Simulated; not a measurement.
## Nudged elastic band of Si8ClO16 (part 3 of 4)

The same run, continued: Si8ClO16 (slab, 25 atoms in the cell); DFT LDA, scalar-relativistic, plane waves, PAW, PAW set soft_1, spin-polarised; cutoff 420 eV, 2×2×1 k-mesh, Fermi–Dirac smearing of 0.02 eV, collinear spins. The structure derives from an entry of the Crystallography Open Database. The input holds or restrains some coordinates. It belongs to a series of runs on one base structure; here: band between the two ends.

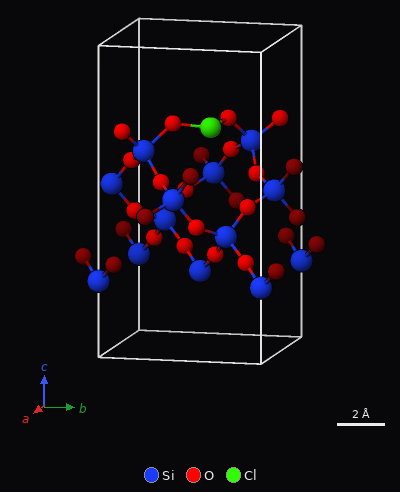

Fig. 1: The starting structure (ball-and-stick view of the cell of the calculation, with the vacuum cut short, seen slightly off an axis; neighbours outside the cell are drawn fainter). An atom can appear more than once, as a periodic image.

Output, continued
```
  k-point 1 ↑: bands = ["-24.1775", "-24.1421", "-24.0164", "-23.5195", "-23.4613", "-23.0211", "-22.9587", "-22.7978", "-22.5500", "-22.4824", "-22.4421", "-22.1858", "-22.0343", "-22.0008", "-20.1877", "-19.7236", "-17.5174", "-14.0895", "-14.0843", "-12.9661", "-12.8873", "-12.0978", "-11.7294", "-11.5614", "-11.2915", "-11.0426", "-10.7980", "-10.7361", "-10.3079", "-10.2756", "-9.4262", "-8.5714", "-8.4722", "-8.4583", "-8.3859", "-8.3237", "-8.0103", "-7.9279", "-7.8129", "-7.7634", "-7.6738", "-7.5625", "-7.5168", "-7.3011", "-7.2434", "-7.0601", "-6.9676", "-6.8833", "-6.7954", "-6.5377", "-6.4654", "-6.4120", "-6.2393", "-6.1709", "-6.1038", "-6.0576", "-5.9758", "-5.8755", "-5.6288", "-5.5789", "-4.8929", "-4.6818", "-4.3701", "-4.2449", "-4.0264", "-3.7108", "-3.5849", "-3.5757", "-2.2100", "0.0457", "0.0477", "0.7213", "1.7895", "1.7968", "2.5604", "2.5823", "2.8867", "2.9316", "3.6691", "3.7106", "3.7407", "3.7779", "4.1134", "4.1647", "4.2209", "4.2637", "4.4027", "4.4290", "4.6484", "4.7060", "4.9184", "5.0410", "5.0431"]
  k-point 2 ↑: bands = ["-24.1753", "-24.1458", "-24.0154", "-23.5240", "-23.4534", "-23.0271", "-22.9523", "-22.8068", "-22.5373", "-22.4887", "-22.4295", "-22.2182", "-22.0181", "-21.9980", "-20.1897", "-19.7209", "-17.5182", "-14.0963", "-14.0763", "-13.0126", "-12.8470", "-12.1114", "-11.6725", "-11.5820", "-11.2681", "-11.0480", "-10.8139", "-10.7853", "-10.3222", "-10.2191", "-9.4321", "-8.5696", "-8.4727", "-8.4558", "-8.3804", "-8.3355", "-7.9934", "-7.9472", "-7.8636", "-7.7755", "-7.6396", "-7.5749", "-7.5185", "-7.2746", "-7.2448", "-7.0643", "-6.9205", "-6.8676", "-6.7612", "-6.5602", "-6.4794", "-6.4228", "-6.2869", "-6.2302", "-6.1035", "-6.0624", "-5.9140", "-5.8484", "-5.6175", "-5.6036", "-4.9061", "-4.6864", "-4.3814", "-4.2508", "-4.0038", "-3.6963", "-3.5854", "-3.5737", "-2.2043", "0.0467", "0.0495", "0.7116", "1.7734", "1.8139", "2.5638", "2.5882", "2.8989", "2.9582", "3.6117", "3.7208", "3.8221", "3.8921", "4.0592", "4.1401", "4.2460", "4.3089", "4.3402", "4.4364", "4.5529", "4.6821", "4.9280", "4.9613", "5.1182"]
  k-point 3 ↓: bands = ["-24.1884", "-24.0910", "-24.0342", "-23.6655", "-23.4001", "-23.0823", "-22.7688", "-22.7481", "-22.6426", "-22.5565", "-22.3531", "-22.2204", "-22.1647", "-21.9013", "-20.0318", "-19.3357", "-17.5835", "-14.2549", "-13.8809", "-13.3602", "-12.5188", "-11.8138", "-11.7519", "-11.6027", "-11.2215", "-11.0012", "-10.9222", "-10.7893", "-10.4970", "-10.2162", "-9.4545", "-8.7140", "-8.6514", "-8.5052", "-8.3074", "-8.2222", "-7.8787", "-7.8231", "-7.8016", "-7.6051", "-7.5252", "-7.4781", "-7.4561", "-7.4448", "-7.3503", "-7.1179", "-7.0778", "-6.9427", "-6.8637", "-6.6116", "-6.4781", "-6.4083", "-6.3530", "-6.2129", "-6.1443", "-5.9406", "-5.8142", "-5.7369", "-5.5502", "-5.4351", "-4.7717", "-4.6475", "-4.3866", "-4.0226", "-3.6432", "-3.6003", "-3.5460", "-2.9591", "-2.6860", "-0.4910", "0.7658", "0.7664", "1.5658", "2.2767", "2.5919", "2.6886", "2.9554", "2.9953", "3.1741", "3.4187", "3.7392", "3.8254", "3.8597", "4.0296", "4.1143", "4.1973", "4.4013", "4.4432", "4.6150", "4.8320", "4.8829", "5.0114", "5.1096"]
this run last wrote the band of iteration 8 to [file]
--- NEB band (9 images, 8 band iterations, 1323 SCF iterations) ---
  forward barrier  = -0.000879 eV
  backward barrier = 1.483828 eV
  lagrangian_above_aufbau_ev (what the smearing adds, to first order; not taken off the barriers): saddle image -0.009386 eV, end points -0.008120 and -0.007221 eV
  climbing image's point = of an order that was not read
  energies are F+E_penalty+E_count in eV, relative to image 0
  image     s (Å)  Δ vs image 0  max|band force component| (eV/Å)     M (μB)  M_abs (μB)
      0    0.0000      0.000000                                 —    +0.4828      1.0715
      1    0.2915     -0.005657                          3.140e-2    +0.9819      1.2035
  *   2    0.5830     -0.000879                          3.845e-2    +0.3147      0.4879
      3    0.8940     -0.017431                          3.260e-2    +0.5354      0.6475
      4    1.2050     -0.336330                          3.846e-2    -0.7393      0.7842
      5    1.5160     -0.944216                          4.651e-2    +0.9908      1.0374
      6    1.8270     -1.316466                          4.942e-2    +0.4703      1.0095
      7    2.1380     -1.465248                          2.716e-2    +0.6855      0.7249
      8    2.4491     -1.484706                                 —    +0.9698      1.0150
  climbing-image geometry (image 2):
  cell:  # Å, volume = 989.5573 Å³
    - [7.166, 0.0, 0.0]
    - [0.0, 7.166, 0.0]
    - [0.0, 0.0, 19.27025]
  atoms:
    - { symbol: Si, position: [0.2715592459117126, 0.2284958427033934, 0.14929249833263314] }
    - { symbol: Si, position: [0.501386661041301, -0.044582918020061674, 0.2400139665932269] }
    - { symbol: O, position: [0.12499999999999999, 0.12499999999999999, 0.09837700749999999] }
    - { symbol: O, position: [0.6741558725914287, 0.833669123467786, 0.2107869599290895] }
    - { symbol: O, position: [0.875, 0.875, 0.09837700749999999] }
    - { symbol: O, position: [0.42107425737225535, 0.0799355153619524, 0.17639858027477537] }
    - { symbol: Si, position: [0.20814956639069915, 0.7585722533125746, 0.3294437564156103] }
    - { symbol: Si, position: [0.49999999999999994, 0.49999999999999994, 0.05189349] }
    - { symbol: O, position: [0.07092229009517412, 0.5963863427090271, 0.3008617272849664] }
    - { symbol: O, position: [0.6544752958999625, 0.3476709396959264, 0.39353867163020234] }
    - { symbol: O, position: [0.8314981287085497, 0.3293430308312682, 0.2687694412520108] }
    - { symbol: O, position: [0.3396888269945551, 0.6662105624549279, 0.393251514858742] }
    - { symbol: Si, position: [0.7473245045764169, 0.20725076872993167, 0.3330233135073648] }
    - { symbol: Si, position: [0.0, 0.0, 0.05189349] }
    - { symbol: O, position: [0.5763968083269475, 0.08836943519255121, 0.3001165487587999] }
    - { symbol: O, position: [0.1281116521314848, 0.9289625834409676, 0.3721094935770168] }
    - { symbol: O, position: [0.3437552211670027, 0.8107626184406359, 0.2642536369142998] }
    - { symbol: O, position: [0.8891176499963789, 0.10669375773388547, 0.38376217269847845] }
    - { symbol: Si, position: [0.7735363781199539, 0.7267567684809224, 0.14859681694527999] }
    - { symbol: Si, position: [-0.001428401963501292, 0.45874237109562316, 0.24147319719549643] }
    - { symbol: O, position: [0.6249999999999999, 0.6249999999999999, 0.09837700749999999] }
    - { symbol: O, position: [0.16770331823446197, 0.33179778508758595, 0.21177796033248317] }
    - { symbol: O, position: [0.37499999999999994, 0.37499999999999994, 0.09837700749999999] }
    - { symbol: O, position: [0.9226263103073465, 0.5782313429366119, 0.1757638610901041] }
    - { symbol: Cl, position: [0.5579191032115756, 0.5679912735946868, 0.3894238132646577] }
```

The last band as extended XYZ (Å, eV, eV/Å)
```
25
Lattice="7.1660 0.0000 0.0000 0.0000 7.1660 0.0000 0.0000 0.0000 19.2703" Properties=species:S:1:pos:R:3:forces:R:3 image=0 energy=-14806.35719
Si    1.9427    1.6350    2.8709   -0.0044  -0.0066   0.0014
Si    3.5967   -0.3037    4.6287    0.0016   0.0008   0.0113
O     0.8958    0.8958    1.8957    1.0298   1.0652   1.5629
O     4.8374    5.9934    4.0660    0.0104  -0.0045  -0.0081
O     6.2702    6.2702    1.8957   -0.9831  -1.0531   1.4905
O     3.0013    0.5582    3.3959   -0.0033   0.0033  -0.0022
Si    1.5653    5.3594    6.3955    0.0120  -0.0211  -0.0148
Si    3.5830    3.5830    1.0000   -0.0600   0.0267  -3.4641
O     0.5829    4.2104    5.8182   -0.0006   0.0083   0.0046
O     4.5941    2.6380    7.5241   -0.0003  -0.0079   0.0054
O     5.9047    2.4418    5.1808    0.0083   0.0049  -0.0172
O     2.6288    4.5990    7.5288    0.0046  -0.0048   0.0004
Si    5.3230    1.5390    6.4099   -0.0134   0.0187  -0.0036
Si    0.0000    0.0000    1.0000   -0.0505   0.0346  -3.3815
O     4.0979    0.6848    5.7755   -0.0043  -0.0082   0.0028
O     0.9529    6.4597    7.3165   -0.0169   0.0197   0.0077
O     2.5066    5.8058    5.1438   -0.0075   0.0041   0.0068
O     6.3156    0.8282    7.3803    0.0099  -0.0052   0.0118
Si    5.5423    5.2146    2.8657   -0.0015   0.0083   0.0054
Si   -0.0041    3.2904    4.6544   -0.0034  -0.0070   0.0058
O     4.4787    4.4787    1.8957    1.2697   1.1722   1.8866
O     1.1763    2.3489    4.0767    0.0034  -0.0012  -0.0042
O     2.6873    2.6873    1.8957   -1.2086  -1.2441   1.9043
O     6.6335    4.1786    3.4049   -0.0019   0.0041  -0.0098
Cl    4.1957    4.2062    7.3451    0.0100  -0.0073  -0.0027
25
Lattice="7.1660 0.0000 0.0000 0.0000 7.1660 0.0000 0.0000 0.0000 19.2703" Properties=species:S:1:pos:R:3:forces:R:3 image=1 energy=-14806.36284
Si    1.9451    1.6351    2.8732    0.0003   0.0062  -0.0014
Si    3.5944   -0.3106    4.6301    0.0285  -0.0147  -0.0215
O     0.8958    0.8958    1.8957    1.0694   1.0723   1.5840
O     4.8367    5.9892    4.0648   -0.0098  -0.0079  -0.0036
O     6.2702    6.2702    1.8957   -0.9664  -1.0567   1.4698
O     3.0100    0.5661    3.3996   -0.0037   0.0013   0.0015
Si    1.5379    5.3849    6.3757    0.0064  -0.0163  -0.0186
Si    3.5830    3.5830    1.0000   -0.0624   0.0264  -3.3806
O     0.5596    4.2263    5.8102   -0.0036   0.0098  -0.0009
O     4.6813    2.5559    7.5751   -0.0057   0.0062   0.0027
O     5.9221    2.4065    5.1679   -0.0084   0.0139  -0.0133
O     2.5348    4.7170    7.5758   -0.0034  -0.0010   0.0046
Si    5.3348    1.5223    6.4064    0.0259  -0.0185   0.0026
Si    0.0000    0.0000    1.0000   -0.0527   0.0318  -3.2900
O     4.1099    0.6606    5.7851   -0.0170   0.0033   0.0154
O     0.9253    6.5259    7.2610    0.0009   0.0031  -0.0008
O     2.4854    5.8065    5.1181   -0.0217   0.0314   0.0208
O     6.3575    0.8101    7.3634   -0.0017   0.0033  -0.0007
Si    5.5418    5.2126    2.8659    0.0055  -0.0006  -0.0062
Si   -0.0068    3.2883    4.6510   -0.0060  -0.0295   0.0007
O     4.4787    4.4787    1.8957    1.1955   1.1414   1.7853
O     1.1856    2.3581    4.0765    0.0031   0.0036   0.0037
O     2.6873    2.6873    1.8957   -1.1793  -1.2185   1.8256
O     6.6248    4.1640    3.3941    0.0108   0.0190   0.0132
Cl    4.1050    4.1362    7.4536   -0.0045  -0.0094   0.0082
25
Lattice="7.1660 0.0000 0.0000 0.0000 7.1660 0.0000 0.0000 0.0000 19.2703" Properties=species:S:1:pos:R:3:forces:R:3 image=2 energy=-14806.35806
Si    1.9460    1.6374    2.8769   -0.0033   0.0024  -0.0084
Si    3.5929   -0.3195    4.6251    0.0040  -0.0009  -0.0352
O     0.8958    0.8958    1.8958    1.1298   1.1408   1.6900
O     4.8310    5.9741    4.0619    0.0007   0.0046  -0.0023
O     6.2702    6.2702    1.8958   -0.9681  -1.1040   1.5096
O     3.0174    0.5728    3.3992   -0.0073   0.0059   0.0093
Si    1.4916    5.4359    6.3485    0.0086  -0.0348  -0.0059
Si    3.5830    3.5830    1.0000   -0.0655   0.0200  -3.2898
O     0.5082    4.2737    5.7977   -0.0221   0.0259  -0.0009
O     4.6900    2.4914    7.5836    0.0061  -0.0063  -0.0155
O     5.9585    2.3601    5.1793   -0.0117   0.0136  -0.0099
O     2.4342    4.7741    7.5781    0.0019   0.0040  -0.0116
Si    5.3553    1.4852    6.4174    0.0060   0.0185  -0.0030
Si    0.0000    0.0000    1.0000   -0.0456   0.0405  -3.2792
O     4.1305    0.6333    5.7833    0.0003  -0.0211   0.0313
O     0.9180    6.6569    7.1706   -0.0024   0.0140   0.0032
O     2.4634    5.8099    5.0922    0.0007   0.0143   0.0266
O     6.3714    0.7646    7.3952    0.0019  -0.0069   0.0091
Si    5.5432    5.2079    2.8635    0.0086   0.0001   0.0035
Si   -0.0102    3.2873    4.6532    0.0136  -0.0285   0.0075
O     4.4787    4.4787    1.8958    1.0949   1.0752   1.6269
O     1.2018    2.3777    4.0810    0.0061   0.0063   0.0087
O     2.6873    2.6873    1.8958   -1.1492  -1.1780   1.7368
O     6.6115    4.1436    3.3870    0.0015  -0.0007  -0.0039
Cl    3.9980    4.0702    7.5043   -0.0096  -0.0046   0.0050
25
Lattice="7.1660 0.0000 0.0000 0.0000 7.1660 0.0000 0.0000 0.0000 19.2703" Properties=species:S:1:pos:R:3:forces:R:3 image=3 energy=-14806.37462
Si    1.9472    1.6400    2.8774   -0.0013  -0.0022  -0.0138
Si    3.5943   -0.3226    4.6255   -0.0115   0.0269  -0.0291
O     0.8958    0.8958    1.8958    1.2156   1.2161   1.8509
O     4.8208    5.9598    4.0606    0.0006  -0.0044  -0.0106
O     6.2702    6.2702    1.8958   -0.9978  -1.1648   1.6136
O     3.0236    0.5821    3.4067   -0.0048   0.0075   0.0172
Si    1.4488    5.4808    6.3438   -0.0198  -0.0057  -0.0017
Si    3.5830    3.5830    1.0000   -0.0728   0.0148  -3.3555
O     0.4781    4.3043    5.8006   -0.0409   0.0505  -0.0069
O     4.7438    2.4264    7.5909    0.0278  -0.0389  -0.0067
O     6.0080    2.3205    5.1937    0.0203  -0.0227  -0.0240
O     2.3639    4.8412    7.5848   -0.0243   0.0185   0.0019
Si    5.3867    1.4542    6.4232    0.0117   0.0074   0.0228
Si    0.0000    0.0000    1.0000   -0.0419   0.0457  -3.3794
O     4.1616    0.6071    5.7891    0.0336  -0.0449   0.0292
O     0.8643    6.7991    7.0407   -0.0417   0.0971  -0.0780
O     2.4422    5.8356    5.0990   -0.0001   0.0038   0.0276
O     6.4208    0.6872    7.3940    0.0405  -0.0572  -0.0014
Si    5.5430    5.2055    2.8606    0.0009  -0.0004   0.0149
Si   -0.0015    3.2914    4.6570    0.0099  -0.0141   0.0306
O     4.4787    4.4787    1.8958    1.0708   1.0440   1.5886
O     1.2208    2.3978    4.0838    0.0200   0.0207   0.0103
O     2.6873    2.6873    1.8958   -1.1279  -1.1633   1.7081
O     6.6023    4.1351    3.3920   -0.0012  -0.0154  -0.0133
Cl    3.8942    4.0066    7.5264   -0.0655  -0.0192   0.0056
25
Lattice="7.1660 0.0000 0.0000 0.0000 7.1660 0.0000 0.0000 0.0000 19.2703" Properties=species:S:1:pos:R:3:forces:R:3 image=4 energy=-14806.69352
Si    1.9479    1.6410    2.8772    0.0030  -0.0001  -0.0129
Si    3.5954   -0.3189    4.6332   -0.0160   0.0640   0.0393
O     0.8958    0.8958    1.8958    1.2748   1.2571   1.9532
O     4.8117    5.9539    4.0623   -0.0569  -0.0386  -0.0014
O     6.2702    6.2702    1.8958   -1.0435  -1.2039   1.7138
O     3.0261    0.5854    3.4129    0.0095   0.0339   0.0577
Si    1.4180    5.5057    6.3676   -0.2132   0.1801   0.1674
Si    3.5830    3.5830    1.0000   -0.0759   0.0111  -3.4500
O     0.4668    4.3217    5.8036   -0.1048   0.1537   0.0115
O     4.8249    2.3931    7.5960    0.5682  -0.2362   0.0328
O     6.0347    2.3025    5.1988    0.1796  -0.1277   0.0042
O     2.3305    4.9210    7.5931   -0.2148   0.5186   0.0622
Si    5.4234    1.4407    6.4329    0.2451  -0.0843   0.0865
Si    0.0000    0.0000    1.0000   -0.0375   0.0499  -3.4820
O     4.1882    0.5975    5.8002    0.2002  -0.0968   0.0857
O     0.7450    6.9014    6.9914   -0.8146   0.7011  -0.3727
O     2.4121    5.8767    5.1226   -0.1807   0.2467   0.1766
O     6.5326    0.5463    7.3351    0.7650  -0.9610  -0.3916
Si    5.5410    5.2061    2.8595   -0.0162   0.0060   0.0155
Si    0.0037    3.2972    4.6584    0.0417   0.0254   0.0396
O     4.4787    4.4787    1.8958    1.0790   1.0511   1.6177
O     1.2260    2.4042    4.0853    0.0484   0.0493   0.0145
O     2.6873    2.6873    1.8958   -1.1372  -1.1801   1.7408
O     6.5993    4.1350    3.3951   -0.0177  -0.0155   0.0024
Cl    3.8262    3.9443    7.5108   -0.4853  -0.4038  -0.1101
25
Lattice="7.1660 0.0000 0.0000 0.0000 7.1660 0.0000 0.0000 0.0000 19.2703" Properties=species:S:1:pos:R:3:forces:R:3 image=5 energy=-14807.30140
Si    1.9486    1.6428    2.8786    0.0072   0.0102  -0.0029
Si    3.5954   -0.3093    4.6471   -0.0158   0.0945   0.0696
O     0.8958    0.8958    1.8958    1.3476   1.3059   2.0595
O     4.7949    5.9467    4.0642   -0.0836  -0.0490  -0.0023
O     6.2702    6.2702    1.8958   -1.1000  -1.2620   1.8165
O     3.0310    0.5951    3.4236    0.0155   0.0587   0.0623
Si    1.3916    5.5363    6.3885   -0.1246   0.1456   0.1137
Si    3.5830    3.5830    1.0000   -0.0814   0.0049  -3.4603
O     0.4542    4.3441    5.8108   -0.0931   0.1498   0.0182
O     4.8952    2.3818    7.6074    0.3724  -0.0689   0.0476
O     6.0801    2.2745    5.2135    0.2299  -0.1367   0.0477
O     2.3053    4.9808    7.6098   -0.1081   0.2789   0.0872
Si    5.4663    1.4176    6.4473    0.2034  -0.1019   0.0956
Si    0.0000    0.0000    1.0000   -0.0356   0.0505  -3.5228
O     4.2200    0.5890    5.8149    0.1795  -0.0834   0.0735
O     0.6720    6.9925    6.8494   -0.3602   0.4534  -0.7455
O     2.3831    5.9318    5.1529   -0.1311   0.2536   0.1529
O     6.5660    0.4046    7.2771    0.1569  -0.7020  -0.2695
Si    5.5369    5.2081    2.8614   -0.0253   0.0199   0.0341
Si    0.0134    3.3056    4.6649    0.0537   0.0316   0.0568
O     4.4787    4.4787    1.8958    1.0775   1.0452   1.6026
O     1.2385    2.4221    4.0847    0.0691   0.0752   0.0062
O     2.6873    2.6873    1.8958   -1.1152  -1.1726   1.6989
O     6.5906    4.1340    3.4040   -0.0352  -0.0168   0.0262
Cl    3.7515    3.8626    7.4970   -0.4038  -0.3847  -0.0646
25
Lattice="7.1660 0.0000 0.0000 0.0000 7.1660 0.0000 0.0000 0.0000 19.2703" Properties=species:S:1:pos:R:3:forces:R:3 image=6 energy=-14807.67365
Si    1.9485    1.6472    2.8825   -0.0015   0.0190   0.0018
Si    3.5962   -0.2940    4.6587    0.0023   0.0916   0.0261
O     0.8958    0.8958    1.8958    1.4059   1.3449   2.1160
O     4.7767    5.9454    4.0621   -0.0605  -0.0326  -0.0104
O     6.2702    6.2702    1.8958   -1.1339  -1.3336   1.8645
O     3.0389    0.6134    3.4336    0.0151   0.0510   0.0292
Si    1.3829    5.5582    6.3906   -0.0038   0.0369   0.0193
Si    3.5830    3.5830    1.0000   -0.0883  -0.0047  -3.3165
O     0.4458    4.3622    5.8170   -0.0415   0.0989   0.0051
O     4.9347    2.3774    7.6218    0.1147  -0.0212   0.0263
O     6.1381    2.2396    5.2400    0.1656  -0.0893   0.0530
O     2.2771    5.0202    7.6254   -0.0625   0.0820   0.0451
Si    5.4892    1.4001    6.4653    0.0462  -0.0219   0.0871
Si    0.0000    0.0000    1.0000   -0.0367   0.0462  -3.4228
O     4.2392    0.5870    5.8262    0.0709  -0.0297   0.0265
O     0.6203    7.0489    6.6303   -0.1905   0.1836  -0.5952
O     2.3691    5.9762    5.1659   -0.0334   0.0952   0.0504
O     6.5501    0.3003    7.2282   -0.0015  -0.3073  -0.1371
Si    5.5319    5.2103    2.8675   -0.0057   0.0215   0.0388
Si    0.0240    3.3116    4.6780    0.0267  -0.0087   0.0530
O     4.4787    4.4787    1.8958    1.0558   1.0237   1.5162
O     1.2569    2.4524    4.0791    0.0517   0.0702  -0.0080
O     2.6873    2.6873    1.8958   -1.0417  -1.0990   1.5212
O     6.5728    4.1288    3.4204   -0.0456  -0.0207   0.0262
Cl    3.6818    3.7831    7.4990   -0.2080  -0.1961  -0.0147
```

The LDA path search behind this (25 atoms in its input) needed 20 min on 4 threads of AMD EPYC 7B13 (Zen 3), with a peak memory of 5.8 GiB. Launch command: `dft run input.yaml --threads 4 --pin off --max-ram 10240MiB --backend cpu --events-out ev --progress --plain --runs-dir out`. The host was shared, so the time is rough. The program was a development build.
